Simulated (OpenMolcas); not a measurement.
BH₃: single-point calculation

- system: BH₃, multiplicity 3
- method: FCI/3-21G, ROHF (OpenMolcas 26.06)

The geometry is that of the parent species in another charge or spin state. The geometry comes from this level: PBE0-D4/def2-TZVP.

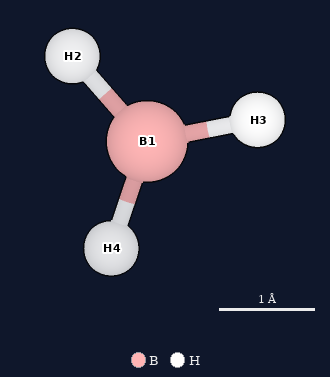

**Figure 1.** The structure (ball-and-stick view, seen on its broad side; atoms are numbered from 1 in the order of the input).

Input file:
```
&GATEWAY
  BasLib=$CurrDir
  Coord
  4
  bohr
  B      0.02626719    -0.02853486    -0.00963760
  H      1.85608900     0.72130846     1.07487622
  H     -0.52194236    -2.21438107     0.08125822
  H     -1.25553404     1.40765699    -1.18466931
  Basis=3-21G
  Group=NoSym

&SEWARD

&RASSCF
  FileOrb=$CurrDir/step1.RasOrb
  Spin=3
  Nactel=6 0 0
  Inactive=1
  Ras2=14
  CIRoot=3 3 1
  OrbListing=Nothing
  CIOnly
```

Launch command:
```bash
export MOLCAS_MEM=1860
pymolcas step2.input > step2.log
```

Output:
```
--- Start Module: gateway ---

                                              &GATEWAY

                       available to each process: 1.9 GB of memory, 1 thread

 Basis Set     1 Label: B.3-21G
 Basis set is read from library:.
 basistype.tbl is not found

 Basis Set     2 Label: H.3-21G
 Basis set is read from library:.
 basistype.tbl is not found

++    Symmetry information:
      ---------------------

                    Character Table for C1

                             E
                    a        1  x, y, xy, Rz, z, xz, Ry, yz, Rx, I
--

++    Basis set information:
      ----------------------

      Basis set label: B.3-21G.........

      Electronic valence basis set:
      ------------------
      Associated Effective Charge   5.000000 au
      Associated Actual Charge      5.000000 au
      Nuclear Model: Point charge

      Shell  nPrim  nBasis  Cartesian Spherical Contaminant
         s       6       3        X
         p       3       2        X

      Basis set label: H.3-21G.........

      Electronic valence basis set:
      ------------------
      Associated Effective Charge   1.000000 au
      Associated Actual Charge      1.000000 au
      Nuclear Model: Point charge

      Shell  nPrim  nBasis  Cartesian Spherical Contaminant
         s       3       2        X
--

++    Molecular structure info:
      -------------------------

                    ************************************************
                    **** Cartesian Coordinates / bohr, angstrom ****
                    ************************************************

     Center  Label                x              y              z                     x              y              z
        1      B1               0.026267      -0.028535      -0.009638              0.013900      -0.015100      -0.005100
        2      H2               1.856089       0.721308       1.074876              0.982200       0.381700       0.568800
        3      H3              -0.521942      -2.214381       0.081258             -0.276200      -1.171800       0.043000
        4      H4              -1.255534       1.407657      -1.184669             -0.664400       0.744900      -0.626900

                    ***************************************
                    *    InterNuclear Distances / bohr    *
                    ***************************************

               1 B1            2 H2            3 H3            4 H4
    1 B1       0.000000
    2 H2       2.255368        0.000000
    3 H3       2.255376        3.906480        0.000000
    4 H4       2.255296        3.906254        3.906391        0.000000

                    *******************************************
                    *    InterNuclear Distances / angstrom    *
                    *******************************************

               1 B1            2 H2            3 H3            4 H4
    1 B1       0.000000
    2 H2       1.193489        0.000000
    3 H3       1.193493        2.067220        0.000000
    4 H4       1.193451        2.067100        2.067173        0.000000

                    **************************************
                    *    Valence Bond Angles / degree    *
                    **************************************
                          Atom centers                 Phi
                      2 H2       1 B1       3 H3       120.00
                      2 H2       1 B1       4 H4       120.00
                      3 H3       1 B1       4 H4       120.00
--

            Nuclear Potential Energy              7.41883824 au

--- Stop Module: gateway /rc=_RC_ALL_IS_WELL_ ---

--- Start Module: seward ---

                                              &SEWARD

                       available to each process: 1.9 GB of memory, 1 thread

               SEWARD will generate:
                  Multipole Moment integrals up to order  2
                  Kinetic Energy integrals
                  Nuclear Attraction integrals (point charge)
                  One-Electron Hamiltonian integrals
                  Velocity integrals
                  Orbital angular momentum around (  0.0263  -0.0285  -0.0096 )
                  Velocity quadrupole around (  0.0263  -0.0285  -0.0096 )
                  Two-Electron Repulsion integrals

                   Integrals are discarded if absolute value <: 1.00E-14
                   Integral cutoff threshold is set to       <: 1.00E-16

            Nuclear Potential Energy              7.41883824 au

      Basis set specifications :
      Symmetry species         a
      Basis functions           15

--- Stop Module: seward /rc=_RC_ALL_IS_WELL_ ---

--- Start Module: rasscf ---

                                              &RASSCF

                       available to each process: 1.9 GB of memory, 1 thread

      Header of the ONEINT file:
      --------------------------

      OrdInt status: non-squared

      Cartesian coordinates in angstrom:
      -----------------------------------------------------
      No.  Label        X            Y            Z
      -----------------------------------------------------
       1   B1         0.01390000  -0.01510000  -0.00510000
       2   H2         0.98220000   0.38170000   0.56880000
       3   H3        -0.27620000  -1.17180000   0.04300000
       4   H4        -0.66440000   0.74490000  -0.62690000
      -----------------------------------------------------
      Nuclear repulsion energy =    7.41883824

++    Wave function specifications:
      -----------------------------

      Number of closed shell electrons           2
      Number of electrons in active shells       6
      Max number of holes in RAS1 space          0
      Max nr of electrons in RAS3 space          0
      Number of inactive orbitals                1
      Number of active orbitals                 14
      Number of secondary orbitals               0
      Spin quantum number                      1.0
      State symmetry                             1
--

++    Orbital specifications:
      -----------------------

      Symmetry species                           1
                                                 a
      Frozen orbitals                            0
      Inactive orbitals                          1
      Active orbitals                           14
      RAS1 orbitals                              0
      RAS2 orbitals                             14
      RAS3 orbitals                              0
      Secondary orbitals                         0
      Deleted orbitals                           0
      Number of basis functions                 15
--

++    CI expansion specifications:
      ----------------------------

      Number of CSFs                         63063
      Number of determinants                 91091
      Number of root(s) required                 3
      Root chosen for geometry opt.              3
      CI roots used                              1     2     3
      weights                                0.333 0.333 0.333
      highest root included in the CI            3
      max. size of the explicit Hamiltonian    200
--

++    Optimization specifications:
      ----------------------------

      RASSCF algorithm: Conventional
      Maximum number of macro iterations       200
      Maximum number of SX iterations          100
      Threshold for RASSCF energy            1.000E-08
      Threshold for max MO rotation          1.000E-01
      Threshold for max BLB element          1.000E-04
      Level shift parameter                  5.000E-01
      Make Quasi-Newton update
--

      The MO-coefficients are taken from the file:
      step1.RasOrb
      Title: RASSCF canonical orbitals for CASPT2

      Total molecular charge    0.00

      ************************************************************************************************************************
      *                                            Wave function control section                                             *
      ************************************************************************************************************************

                                         CASCI only, no orbital optimization will be done.
                                         -------------------------------------------------

          iter iter root      energy       change     param      element    value   shift minimum  type update hh:mm:ss
 Nr of preliminary CI iterations:  10
        1   1    0    0   -26.05474780    0.00E+00   0.00E+00    1   9 1  1.50E-02*  0.00   0.00    SX    NO    0:00:01

      ************************************************************************************************************************
                                                      Wave function printout:
                       occupation of active orbitals, and spin coupling of open shells (u,d: Spin up or down)
      ************************************************************************************************************************

      Note: transformation to natural orbitals
      has been made, which may change the order of the CSFs.

      printout of CI-coefficients larger than  0.05 for root  1
      energy=     -26.108810
      conf/sym  11111111111111     Coeff  Weight
             1  22uu0000000000  -0.96303 0.92743
             2  2u2u0000000000  -0.05287 0.00280
             3  u22u0000000000   0.10731 0.01151
            12  u2duu000000000  -0.05989 0.00359
            17  u2udu000000000  -0.06206 0.00385
            53  ud2u0u00000000   0.05286 0.00279
           196  202u00u0000000  -0.06532 0.00427
           200  u2ud00u0000000   0.05954 0.00354

      printout of CI-coefficients larger than  0.05 for root  2
      energy=     -26.108738
      conf/sym  11111111111111     Coeff  Weight
             1  22uu0000000000   0.05415 0.00293
             2  2u2u0000000000  -0.94083 0.88515
            11  2uduu000000000   0.11618 0.01350
            16  2uudu000000000   0.07904 0.00625
            27  2uuud000000000  -0.13055 0.01704
            29  uu2ud000000000  -0.05696 0.00324
            51  u2du0u00000000   0.05878 0.00345
            52  202u0u00000000  -0.07257 0.00527
           194  2udu00u0000000  -0.07052 0.00497
           201  uu2d00u0000000   0.08017 0.00643
           621  2udu0000000u00   0.05896 0.00348
          8139  2uuu0000000d00  -0.06494 0.00422

      printout of CI-coefficients larger than  0.05 for root  3
      energy=     -25.946695
      conf/sym  11111111111111     Coeff  Weight
             1  22uu0000000000   0.13733 0.01886
             3  u22u0000000000   0.91475 0.83677
            10  220uu000000000   0.12480 0.01558
            12  u2duu000000000  -0.11835 0.01401
            17  u2udu000000000  -0.05323 0.00283
            28  u2uud000000000   0.09227 0.00851
            50  2udu0u00000000  -0.15418 0.02377
           123  uu2u0d00000000  -0.06013 0.00362
           196  202u00u0000000  -0.13587 0.01846
           198  022u00u0000000   0.05663 0.00321
          8146  u2uu0000000d00   0.05757 0.00331

      Natural orbitals and occupation numbers for root  1
      sym 1:   1.953127   1.960287   1.005186   0.994695   0.012468   0.021743   0.028414   0.003313   0.007086   0.005765
               0.005259   0.000572   0.001141   0.000946

      Natural orbitals and occupation numbers for root  2
      sym 1:   1.964768   1.001652   1.950382   0.994695   0.021670   0.012787   0.030018   0.007113   0.003353   0.005765
               0.005148   0.001197   0.000636   0.000816

      Natural orbitals and occupation numbers for root  3
      sym 1:   1.068950   1.892506   1.892579   0.994819   0.041320   0.041301   0.039454   0.007989   0.007987   0.005259
               0.003493   0.000637   0.001852   0.001853

      ************************************************************************************************************************
      *                                                    Final results                                                     *
      ************************************************************************************************************************

++    Final optimization conditions:
      ------------------------------

      Average CI energy                             -26.05474780
      RASSCF energy for state  3                    -25.94669510
      Super-CI energy                                 0.00000000
      RASSCF energy change                            0.00000000
      Max change in MO coefficients               0.000E+00
      Max non-diagonal density matrix element     0.000E+00
      Maximum BLB matrix element                  1.500E-02
      (orbital pair   1,   9 in symmetry   1)
      Norm of electronic gradient            2.211E-02
--

      Final state energy(ies):
      ------------------------

::    RASSCF root number  1 Total energy:    -26.10881016
::    RASSCF root number  2 Total energy:    -26.10873814
::    RASSCF root number  3 Total energy:    -25.94669510
      Von Neumann Entropy (Root   1) =  1.37130

      Mulliken population analysis for root number:  1
      -----------------------------------------------

++    Molecular charges:
      ------------------

      Mulliken charges per centre
      ---------------------------

                B1      H2      H3      H4
      Total    5.4096  0.7584  0.9263  0.9057

      N-E     -0.4096  0.2416  0.0737  0.0943

      Total electronic charge=    8.000000

      Total            charge=   -0.000000
--

      Expectation values of various properties for root number:  1
      -----------------------------------------------------------

++    Molecular properties:
      ---------------------

      Charge (e):
                      =   -0.0000
      Dipole Moment (debye):
      Origin of the operator (angstrom)=    0.0139   -0.0151   -0.0051
                   X=  8.3686E-01               Y=  4.6366E-01               Z=  4.7069E-01           Total=  1.0662E+00
      Quadrupole Moment (debye*angstrom):
      Origin of the operator (angstrom)=    0.0139   -0.0151   -0.0051
                  XX= -7.8786E+00              XY=  8.4516E-01              XZ=  1.9743E+00              YY= -9.1983E+00
                  YZ=  1.8231E-01              ZZ= -9.7452E+00
      In traceless form (debye*angstrom)
                  XX=  1.5931E+00              XY=  1.2677E+00              XZ=  2.9615E+00              YY= -3.8635E-01
                  YZ=  2.7346E-01              ZZ= -1.2067E+00
--

      Mulliken spin population analysis for root number:  1
      ---------------------------------------------------

++    Molecular charges:
      ------------------

      Mulliken spin population per centre
      ---------------------------

                B1      H2      H3      H4
      Total    1.4526  0.5117 -0.0145  0.0502

      Total electronic spin=    2.000000
--

      Von Neumann Entropy (Root   2) =  1.37514

      Mulliken population analysis for root number:  2
      -----------------------------------------------

++    Molecular charges:
      ------------------

      Mulliken charges per centre
      ---------------------------

                B1      H2      H3      H4
      Total    5.4098  0.9683  0.8006  0.8213

      N-E     -0.4098  0.0317  0.1994  0.1787

      Total electronic charge=    8.000000

      Total            charge=   -0.000000
--

      Expectation values of various properties for root number:  2
      -----------------------------------------------------------

++    Molecular properties:
      ---------------------

      Charge (e):
                      =   -0.0000
      Dipole Moment (debye):
      Origin of the operator (angstrom)=    0.0139   -0.0151   -0.0051
                   X= -8.3766E-01               Y= -4.6386E-01               Z= -4.7048E-01           Total=  1.0669E+00
      Quadrupole Moment (debye*angstrom):
      Origin of the operator (angstrom)=    0.0139   -0.0151   -0.0051
                  XX= -9.8328E+00              XY= -2.4078E-01              XZ=  8.7678E-01              YY= -6.7640E+00
                  YZ= -1.0715E+00              ZZ= -1.0226E+01
      In traceless form (debye*angstrom)
                  XX= -1.3380E+00              XY= -3.6117E-01              XZ=  1.3152E+00              YY=  3.2652E+00
                  YZ= -1.6072E+00              ZZ= -1.9272E+00
--

      Mulliken spin population analysis for root number:  2
      ---------------------------------------------------

++    Molecular charges:
      ------------------

      Mulliken spin population per centre
      ---------------------------

                B1      H2      H3      H4
      Total    1.4525 -0.1463  0.3793  0.3145

      Total electronic spin=    2.000000
--

      Von Neumann Entropy (Root   3) =  1.60250

      Mulliken population analysis for root number:  3
      -----------------------------------------------

++    Molecular charges:
      ------------------

      Mulliken charges per centre
      ---------------------------

                B1      H2      H3      H4
      Total    5.3986  0.8672  0.8671  0.8671

      N-E     -0.3986  0.1328  0.1329  0.1329

      Total electronic charge=    8.000000

      Total            charge=   -0.000000
--

      Expectation values of various properties for root number:  3
      -----------------------------------------------------------

++    Molecular properties:
      ---------------------

      Charge (e):
                      =   -0.0000
      Dipole Moment (debye):
      Origin of the operator (angstrom)=    0.0139   -0.0151   -0.0051
                   X= -3.7052E-03               Y= -1.1733E-03               Z= -1.7765E-03           Total=  4.2733E-03
      Quadrupole Moment (debye*angstrom):
      Origin of the operator (angstrom)=    0.0139   -0.0151   -0.0051
                  XX= -9.1610E+00              XY=  2.0627E-01              XZ=  9.7605E-01              YY= -8.5597E+00
                  YZ= -3.0532E-01              ZZ= -9.9341E+00
      In traceless form (debye*angstrom)
                  XX=  8.5869E-02              XY=  3.0940E-01              XZ=  1.4641E+00              YY=  9.8786E-01
                  YZ= -4.5798E-01              ZZ= -1.0737E+00
--

      Mulliken spin population analysis for root number:  3
      ---------------------------------------------------

++    Molecular charges:
      ------------------

      Mulliken spin population per centre
      ---------------------------

                B1      H2      H3      H4
      Total    1.9617  0.0124  0.0129  0.0130

      Total electronic spin=    2.000000
--

      Average orbitals are written to the RASORB file
      Natural orbitals for root   1 are written to the RASORB.1 file
      Natural orbitals for root   2 are written to the RASORB.2 file
      Natural orbitals for root   3 are written to the RASORB.3 file
      Spin density orbitals for root   1 are written to the SPDORB.1 file
      Spin density orbitals for root   2 are written to the SPDORB.2 file
      Spin density orbitals for root   3 are written to the SPDORB.3 file

--- Stop Module: rasscf /rc=_RC_ALL_IS_WELL_ ---
           step2.SpdOrb.1 step2.SpdOrb.2 step2.SpdOrb.3 xmldump
--- Module rasscf spent 2 seconds ---

.##################.
.# Happy landing! #.
.##################.

    Timing: Wall=3.32 User=2.98 System=0.33
```

Key numbers:

| quantity | value |
| --- | --- |
| outcome | converged |
| total energy | −26.108810 hartree |
| basis functions | 15 |
| hardware | 1 thread of Arm Neoverse V2, 24 GiB of memory available, shared host |
| wall time | 3.6 s |
| peak memory | 0.37 GiB |
